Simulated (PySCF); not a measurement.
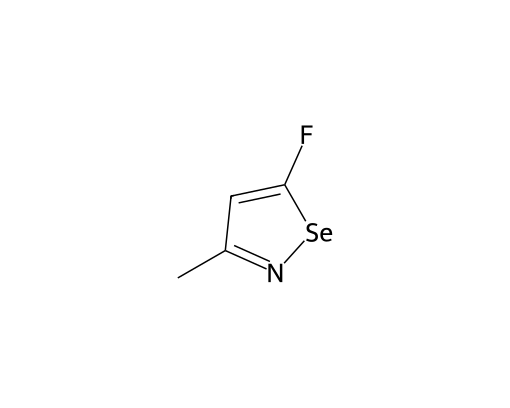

The geometry was computed by an optimisation with GFN2-xTB. No frequency run is at hand to confirm it as a minimum. Method: PBE0/def2-SVPD, gas phase (PySCF 2.14.0). Excitations: vertical, linear response.

### Give the lowest vertical singlet excitation at this level.

4.89 eV.

### What is the mean static polarisability?

77.1 bohr³.

### Estimate the brightest of the 8 lowest singlets.

5.38 eV.

### Give the LUMO energy (Kohn–Sham orbital) at this level.

−1.02 eV.

The geometry is semi-empirical. Around Se such bond lengths and angles can be off by a tenth of an ångström or more and by several degrees, and values that hang on the shape move with them.

The TDDFT PBE0/def2-SVPD run behind this (11 atoms in its input) took 24 s of wall time on one thread (processor not recorded).
